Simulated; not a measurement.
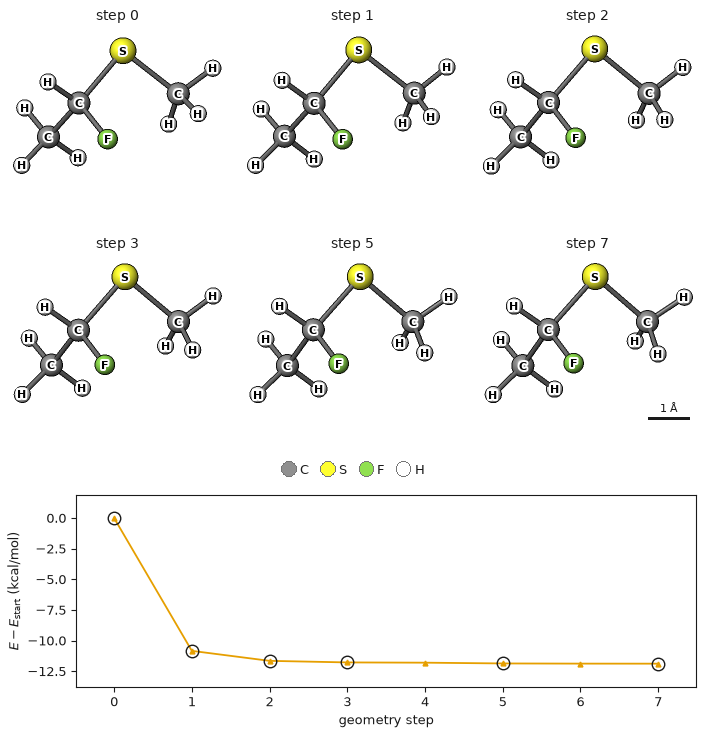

Frames of a relaxation of C$_{3}$H$_{7}$FS, marked on the history of the run. The picture is a ball-and-stick view, seen from a free direction.

The run prepares the start of a later molecular dynamics calculation, from a guessed geometry.

Computed with RKS PBE0-D4/STO-3G. Settings: no spin polarisation; force threshold 0.02 eV/Å; at most 40 steps.

What happens along the run?

Answer. An H atom moves most after the best rigid fit: 0.46 Å. By element the largest moves are H 0.46 Å, F 0.31 Å, S 0.16 Å, C 0.12 Å. Some distances before and after: C–C 1.494 → 1.562 Å, C–H 1.157 → 1.097 Å, C–H 1.042 → 1.098 Å, C–S 1.763 → 1.810 Å. Bond angles that change, for instance: H–C–H 101.6° → 108.1°, H–C–H 103.9° → 108.9°, C–C–H 114.4° → 109.8°. Over 7 geometry steps the energy falls by 11.9 kcal/mol. The largest force component goes from 5.2 to 0.0066 eV/Å. The run took 17 s on 1 thread of Arm Neoverse V1, with other jobs on the host, peak memory 0.12 GiB. From step 0 to 1: the F atom moves most (0.12 Å), energy −10.8 kcal/mol. From step 1 to 2: an H atom moves most (0.11 Å), energy −0.81 kcal/mol. From step 2 to 3: an H atom moves most (0.09 Å), energy −0.13 kcal/mol. From step 3 to 5: an H atom moves most (0.12 Å), energy −0.08 kcal/mol. From step 5 to 7: an H atom moves most (0.06 Å), energy −0.02 kcal/mol.

| step | E − E(0), kcal/mol | largest force component, eV/Å |
| --- | --- | --- |
| 0 | 0.00 | 5.1954 |
| 1 | -10.83 | 0.6420 |
| 2 | -11.65 | 0.2578 |
| 3 | -11.78 | 0.1040 |
| 4 | -11.80 | 0.0724 |
| 5 | -11.86 | 0.0627 |
| 6 | -11.87 | 0.0301 |
| 7 | -11.88 | 0.0066 |

Limits of the set-up: STO-3G is a minimal basis, so the numbers are rough.
